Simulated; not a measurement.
Run report: C₂O₂, geometry relaxation (part 1 of 2)

System: C₂O₂, SMILES [C-]#[O+].[C-]#[O+].
Method: RHF-MP2, frozen core/def2-TZVPP.

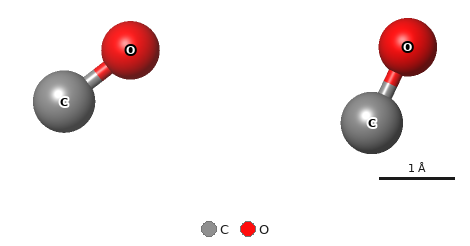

*The input geometry (ball-and-stick view, seen on its broad side).*

Bond lengths as drawn: C–O 1.12 Å.

**Results in brief**

- outcome: converged
- total energy: −6157.3412 eV
- mean-field energy: −6138.0123 eV
- SCF solution under orbital rotations: stable
- largest force (length of the vector) at the end: 0.001 eV/Å
- hardware: 2 threads of AMD EPYC (Zen 5), 32 GiB of memory available, shared host
- wall time: 45 s (CPU time 83 s)
- peak memory: 0.26 GiB

**Input file**
```yaml
crystal:
  periodic: [false, false, false]
  atoms:
    - { symbol: C, position_ang: [-2.15501756, 0.80497715, -0.93902458] }
    - { symbol: O, position_ang: [-1.06407264, 0.97278186, -0.72899777] }
    - { symbol: C, position_ang: [1.00290853, -1.21412038, 0.82524966] }
    - { symbol: O, position_ang: [1.95035168, -0.61322862, 0.7699827] }
basis:
  gaussian: { orbitals: def2-TZVPP }
correlation:
  method: mp2
relax:
  f_tol: 0.002
  max_steps: 40
```

Launch command:
```bash
dft run input.yaml --threads 2 --pin off --max-ram 5120MiB --backend cpu --events-out ev --progress --plain --runs-dir out
```

**Output**
```
The last accepted step is kept in [file] (removed where the run ends without a failure and the disk answers)
Engine: dft, x86_64-unknown-linux-gnu
Functional definition: HF
  exchange = exact_x
  correlation = 0
these checks for a lower state are left out or cut short: cluster_reference
866 factors; integrals over basis functions are off by at most 3.4e-4 eV
mean field evaluation 1: about -6135.7230 eV, gradient 3.7e1 eV
mean field evaluation 2: about -6135.7234 eV, gradient 3.7e1 eV
mean field evaluation 4: about -6138.1069 eV, gradient 2.5e0 eV
mean field evaluation 8: about -6138.1267 eV, gradient 1.2e-4 eV
mean field -6138.12666135 eV, -225.5719942329 hartree, gradient 1.7e-6 eV, S^2 0.000000; 0 other end points of the search recorded, 0 dependent functions left out
4 core orbitals not correlated: weight in the atoms' cores, before any rotation towards them, 1.000 or more for the frozen orbitals, at most 0.000 for the correlated occupied ones
reference -6138.12666135 eV, -225.5719942329 hartree; 10, 10 occupied and 110, 110 virtual orbitals, 866 factors
second order -19.19048683 eV of doubles, -0.00000000 eV of singles
the calculation of the forces begins
relax step   1: F+E_penalty+E_count = -6157.31714818 eV  Δ(F+E_penalty+E_count) = +0.000e0 eV  max|allowed force component| = 1.572e0 eV/Å  Δτ_max = 0.0000 Å  (43 SCF iters, accepted)
these checks for a lower state are left out or cut short: starts, cluster_reference, orbital_swaps, neighbouring_geometries, increment
866 factors; integrals over basis functions are off by at most 3.4e-4 eV
mean field evaluation 16: about -6137.9760 eV, gradient 1.4e-3 eV
mean field -6137.97660072 eV, -225.5664796064 hartree, gradient 6.7e-6 eV, S^2 0.000000; 0 other end points of the search recorded, 0 dependent functions left out
[... from here on the field's lines of each further geometry are left out, up to the last ...]
relax step   2: F+E_penalty+E_count = -6157.33578364 eV  Δ(F+E_penalty+E_count) = -1.864e-2 eV  max|allowed force component| = 6.900e-1 eV/Å  Δτ_max = 0.1079 Å  (40 SCF iters, accepted)
relax step   3: F+E_penalty+E_count = -6157.33800808 eV  Δ(F+E_penalty+E_count) = -2.224e-3 eV  max|allowed force component| = 4.068e-1 eV/Å  Δτ_max = 0.0605 Å  (38 SCF iters, accepted)
relax step   4: F+E_penalty+E_count = -6157.33809801 eV  Δ(F+E_penalty+E_count) = -8.993e-5 eV  max|allowed force component| = 3.966e-1 eV/Å  Δτ_max = 0.0039 Å  (30 SCF iters, accepted)
relax step   5: F+E_penalty+E_count = -6157.33953603 eV  Δ(F+E_penalty+E_count) = -1.438e-3 eV  max|allowed force component| = 1.476e-1 eV/Å  Δτ_max = 0.0314 Å  (38 SCF iters, accepted)
relax step   6: F+E_penalty+E_count = -6157.33971807 eV  Δ(F+E_penalty+E_count) = -1.820e-4 eV  max|allowed force component| = 3.096e-2 eV/Å  Δτ_max = 0.0150 Å  (32 SCF iters, accepted)
relax step   7: F+E_penalty+E_count = -6157.33988801 eV  Δ(F+E_penalty+E_count) = -1.699e-4 eV  max|allowed force component| = 5.796e-2 eV/Å  Δτ_max = 0.0392 Å  (38 SCF iters, accepted)
relax step   8: F+E_penalty+E_count = -6157.27007061 eV  Δ(F+E_penalty+E_count) = +6.982e-2 eV  max|allowed force component| = 2.847e0 eV/Å  Δτ_max = 0.1954 Å  (41 SCF iters, rejected (line search))
relax step   9: F+E_penalty+E_count = -6157.34005129 eV  Δ(F+E_penalty+E_count) = -1.633e-4 eV  max|allowed force component| = 5.986e-3 eV/Å  Δτ_max = 0.0307 Å  (38 SCF iters, accepted)
relax step  10: F+E_penalty+E_count = -6157.32632577 eV  Δ(F+E_penalty+E_count) = +1.373e-2 eV  max|allowed force component| = 1.303e0 eV/Å  Δτ_max = 0.0986 Å  (40 SCF iters, rejected (line search))
relax step  11: F+E_penalty+E_count = -6157.34016882 eV  Δ(F+E_penalty+E_count) = -1.175e-4 eV  max|allowed force component| = 5.873e-3 eV/Å  Δτ_max = 0.0249 Å  (39 SCF iters, accepted)
relax step  12: F+E_penalty+E_count = -6157.34024306 eV  Δ(F+E_penalty+E_count) = -7.424e-5 eV  max|allowed force component| = 4.710e-2 eV/Å  Δτ_max = 0.0216 Å  (38 SCF iters, accepted)
relax step  13: F+E_penalty+E_count = -6157.34005168 eV  Δ(F+E_penalty+E_count) = +1.914e-4 eV  max|allowed force component| = 2.148e-1 eV/Å  Δτ_max = 0.0379 Å  (38 SCF iters, rejected (line search))
relax step  14: F+E_penalty+E_count = -6157.34034290 eV  Δ(F+E_penalty+E_count) = -9.984e-5 eV  max|allowed force component| = 8.909e-3 eV/Å  Δτ_max = 0.0189 Å  (33 SCF iters, accepted)
relax step  15: F+E_penalty+E_count = -6157.34031560 eV  Δ(F+E_penalty+E_count) = +2.730e-5 eV  max|allowed force component| = 1.501e-1 eV/Å  Δτ_max = 0.0366 Å  (38 SCF iters, rejected (line search))
relax step  16: F+E_penalty+E_count = -6157.34040715 eV  Δ(F+E_penalty+E_count) = -6.425e-5 eV  max|allowed force component| = 3.402e-2 eV/Å  Δτ_max = 0.0178 Å  (33 SCF iters, accepted)
relax step  17: F+E_penalty+E_count = -6157.34047189 eV  Δ(F+E_penalty+E_count) = -6.473e-5 eV  max|allowed force component| = 5.088e-2 eV/Å  Δτ_max = 0.0183 Å  (32 SCF iters, accepted)
relax step  18: F+E_penalty+E_count = -6157.34050409 eV  Δ(F+E_penalty+E_count) = -3.220e-5 eV  max|allowed force component| = 1.132e-1 eV/Å  Δτ_max = 0.0267 Å  (39 SCF iters, accepted)
relax step  19: F+E_penalty+E_count = -6157.34064991 eV  Δ(F+E_penalty+E_count) = -1.458e-4 eV  max|allowed force component| = 6.312e-2 eV/Å  Δτ_max = 0.0194 Å  (38 SCF iters, accepted)
relax step  20: F+E_penalty+E_count = -6157.34073080 eV  Δ(F+E_penalty+E_count) = -8.090e-5 eV  max|allowed force component| = 6.691e-2 eV/Å  Δτ_max = 0.0219 Å  (38 SCF iters, accepted)
relax step  21: F+E_penalty+E_count = -6157.34075881 eV  Δ(F+E_penalty+E_count) = -2.801e-5 eV  max|allowed force component| = 1.204e-1 eV/Å  Δτ_max = 0.0247 Å  (38 SCF iters, accepted)
relax step  22: F+E_penalty+E_count = -6157.34089399 eV  Δ(F+E_penalty+E_count) = -1.352e-4 eV  max|allowed force component| = 5.496e-2 eV/Å  Δτ_max = 0.0176 Å  (33 SCF iters, accepted)
relax step  23: F+E_penalty+E_count = -6157.34096350 eV  Δ(F+E_penalty+E_count) = -6.951e-5 eV  max|allowed force component| = 1.854e-3 eV/Å  Δτ_max = 0.0164 Å  (32 SCF iters, accepted)
relax step  24: F+E_penalty+E_count = -6157.33781048 eV  Δ(F+E_penalty+E_count) = +3.153e-3 eV  max|allowed force component| = 7.513e-1 eV/Å  Δτ_max = 0.0744 Å  (40 SCF iters, rejected (line search))
relax step  25: F+E_penalty+E_count = -6157.34084759 eV  Δ(F+E_penalty+E_count) = +1.159e-4 eV  max|allowed force component| = 1.893e-1 eV/Å  Δτ_max = 0.0364 Å  (38 SCF iters, rejected (line search))
relax step  26: F+E_penalty+E_count = -6157.34100614 eV  Δ(F+E_penalty+E_count) = -4.264e-5 eV  max|allowed force component| = 3.456e-2 eV/Å  Δτ_max = 0.0178 Å  (33 SCF iters, accepted)
relax step  27: F+E_penalty+E_count = -6157.34074925 eV  Δ(F+E_penalty+E_count) = +2.569e-4 eV  max|allowed force component| = 2.462e-1 eV/Å  Δτ_max = 0.0361 Å  (38 SCF iters, rejected (line search))
relax step  28: F+E_penalty+E_count = -6157.34104494 eV  Δ(F+E_penalty+E_count) = -3.881e-5 eV  max|allowed force component| = 2.199e-2 eV/Å  Δτ_max = 0.0135 Å  (32 SCF iters, accepted)
relax step  29: F+E_penalty+E_count = -6157.34098453 eV  Δ(F+E_penalty+E_count) = +6.042e-5 eV  max|allowed force component| = 1.545e-1 eV/Å  Δτ_max = 0.0309 Å  (38 SCF iters, rejected (line search))
relax step  30: F+E_penalty+E_count = -6157.34108144 eV  Δ(F+E_penalty+E_count) = -3.650e-5 eV  max|allowed force component| = 2.861e-2 eV/Å  Δτ_max = 0.0147 Å  (32 SCF iters, accepted)
relax step  31: F+E_penalty+E_count = -6157.34104863 eV  Δ(F+E_penalty+E_count) = +3.281e-5 eV  max|allowed force component| = 1.283e-1 eV/Å  Δτ_max = 0.0244 Å  (38 SCF iters, rejected (line search))
relax step  32: F+E_penalty+E_count = -6157.34111455 eV  Δ(F+E_penalty+E_count) = -3.311e-5 eV  max|allowed force component| = 1.217e-2 eV/Å  Δτ_max = 0.0119 Å  (32 SCF iters, accepted)
relax step  33: F+E_penalty+E_count = -6157.34113705 eV  Δ(F+E_penalty+E_count) = -2.249e-5 eV  max|allowed force component| = 3.168e-2 eV/Å  Δτ_max = 0.0120 Å  (32 SCF iters, accepted)
relax step  34: F+E_penalty+E_count = -6157.34114252 eV  Δ(F+E_penalty+E_count) = -5.478e-6 eV  max|allowed force component| = 8.055e-2 eV/Å  Δτ_max = 0.0178 Å  (33 SCF iters, accepted)
relax step  35: F+E_penalty+E_count = -6157.34118813 eV  Δ(F+E_penalty+E_count) = -4.561e-5 eV  max|allowed force component| = 2.103e-2 eV/Å  Δτ_max = 0.0066 Å  (32 SCF iters, accepted)
relax step  36: F+E_penalty+E_count = -6157.34120827 eV  Δ(F+E_penalty+E_count) = -2.014e-5 eV  max|allowed force component| = 1.176e-2 eV/Å  Δτ_max = 0.0106 Å  (31 SCF iters, accepted)
relax step  37: F+E_penalty+E_count = -6157.34115511 eV  Δ(F+E_penalty+E_count) = +5.317e-5 eV  max|allowed force component| = 1.159e-1 eV/Å  Δτ_max = 0.0268 Å  (38 SCF iters, rejected (line search))
relax step  38: F+E_penalty+E_count = -6157.34120382 eV  Δ(F+E_penalty+E_count) = +4.457e-6 eV  max|allowed force component| = 4.524e-2 eV/Å  Δτ_max = 0.0053 Å  (32 SCF iters, rejected (line search))
4 core orbitals not correlated: weight in the atoms' cores, before any rotation towards them, 1.000 or more for the frozen orbitals, at most 0.000 for the correlated occupied ones
reference -6138.01233609 eV, -225.5677928570 hartree; 10, 10 occupied and 110, 110 virtual orbitals, 868 factors
second order -19.32887771 eV of doubles, -0.00000000 eV of singles
the calculation of the forces begins
relax step  39: F+E_penalty+E_count = -6157.34121380 eV  Δ(F+E_penalty+E_count) = -5.522e-6 eV  max|allowed force component| = 8.425e-4 eV/Å  Δτ_max = 0.0026 Å  (32 SCF iters, accepted)
these checks for a lower state are left out or cut short: cluster_reference
868 factors; integrals over basis functions are off by at most 5.4e-4 eV
mean field evaluation 320: about -6138.0117 eV, gradient 1.5e-2 eV
```

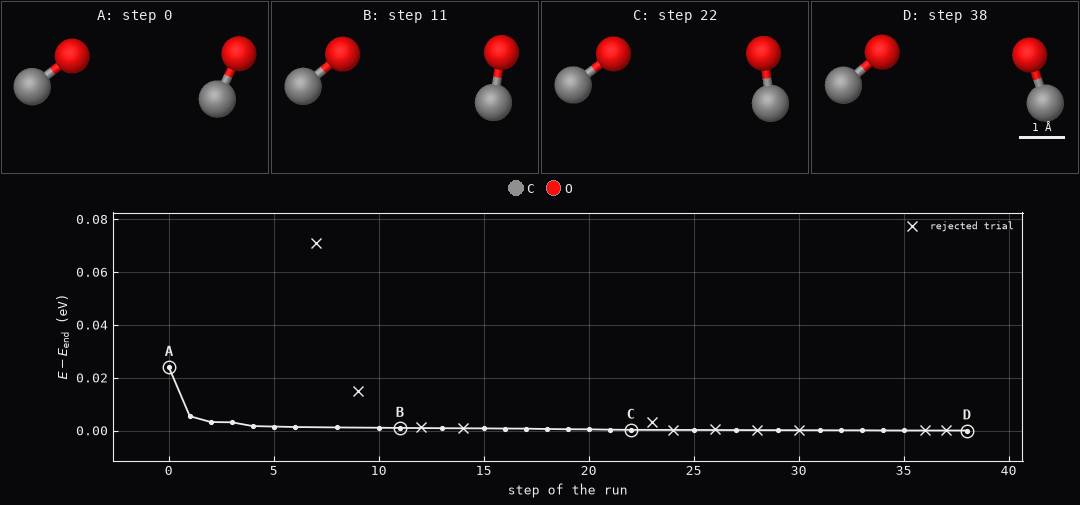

*Frames of the relaxation (ball-and-stick view, seen on its broad side) above the curves, on which the letters mark them (the first geometry is step 0 here and step 1 in the log).*

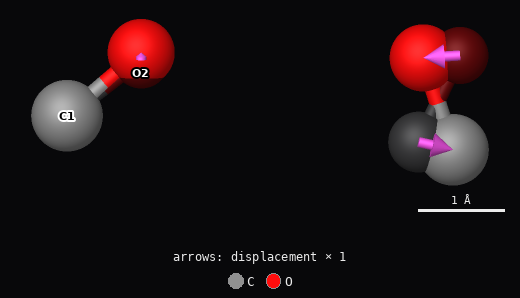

*Start (faint) and end (solid) with the displacements as pink arrows, at true length (ball-and-stick view, seen on its broad side). The two geometries are laid on each other by the best rigid fit.*

The largest move after the best rigid fit is that of O4, 0.43 Å. By element the largest moves are O 0.43 Å, C 0.41 Å. Among the contacts that change: C1–O2 1.124 → 1.137 Å. After 38 geometry steps the energy has fallen by 0.024 eV. Largest force component: 1.6 eV/Å at the start, 0.00084 eV/Å at the end. The line search rejected the trial steps at points 7, 9, 12, 14, 23, 24, 26, 28 and more (counted from 0) and went back. (Atoms are counted from 1 in the order of the input.)

```
mean field -6138.01233609 eV, -225.5677928570 hartree, gradient 4.7e-6 eV, S^2 0.000000; 1 other end points of the search recorded, 0 dependent functions left out
4 core orbitals not correlated: weight in the atoms' cores, before any rotation towards them, 1.000 or more for the frozen orbitals, at most 0.000 for the correlated occupied ones
reference -6138.01233609 eV, -225.5677928570 hartree; 10, 10 occupied and 110, 110 virtual orbitals, 868 factors
second order -19.32887771 eV of doubles, -0.00000000 eV of singles
the calculation of the forces begins
Total energy: -6157.34121380 eV, -226.2781160113 hartree
Atom 0 at    -2.109053     0.833461    -0.936144 Å, force    -0.000227    -0.000259     0.000063 eV/Å
Atom 1 at    -1.006478     1.046382    -0.755848 Å, force     0.000429     0.000474    -0.000115 eV/Å
Atom 2 at     1.263626    -1.471490     1.010806 Å, force     0.000640     0.000075     0.000125 eV/Å
Atom 3 at     1.586075    -0.457943     0.608395 Å, force    -0.000843    -0.000290    -0.000073 eV/Å
Dipole moment:     0.074684     0.068390    -0.013591 e Å
Checks for a lower state left out: cluster_reference
```

**Trajectory as extended XYZ (Å, eV, eV/Å), 39 frames, from step=1 to step=39**
```
4
Properties=species:S:1:pos:R:3:forces:R:3 step=1 energy=-6157.31715
C    -2.1550    0.8050   -0.9390   -1.5717  -0.2424  -0.3022
O    -1.0641    0.9728   -0.7290    1.5681   0.2480   0.2986
C     1.0029   -1.2141    0.8253   -1.3666  -0.8780   0.0850
O     1.9504   -0.6132    0.7700    1.3701   0.8724  -0.0815
4
Properties=species:S:1:pos:R:3:forces:R:3 step=2 energy=-6157.33578
C    -2.1769    0.7955   -0.9395    0.2542   0.0555   0.0409
O    -1.0774    1.0383   -0.7641   -0.2514  -0.0567  -0.0396
C     1.0495   -1.2972    0.8758    0.6872   0.5491  -0.0933
O     1.9389   -0.5862    0.7550   -0.6900  -0.5479   0.0920
4
Properties=species:S:1:pos:R:3:forces:R:3 step=3 energy=-6157.33801
C    -2.1744    0.8123   -0.9467    0.2455   0.0385   0.0466
O    -1.0682    0.9895   -0.7388   -0.2458  -0.0360  -0.0478
C     1.0218   -1.2516    0.8474    0.4068   0.2777  -0.0327
O     1.9550   -0.5997    0.7653   -0.4065  -0.2801   0.0339
4
Properties=species:S:1:pos:R:3:forces:R:3 step=4 energy=-6157.33810
C    -2.1765    0.8131   -0.9476    0.2376   0.0376   0.0449
O    -1.0705    0.9921   -0.7406   -0.2376  -0.0355  -0.0460
C     1.0242   -1.2536    0.8489    0.3966   0.2715  -0.0323
O     1.9569   -0.6012    0.7665   -0.3966  -0.2736   0.0333
```
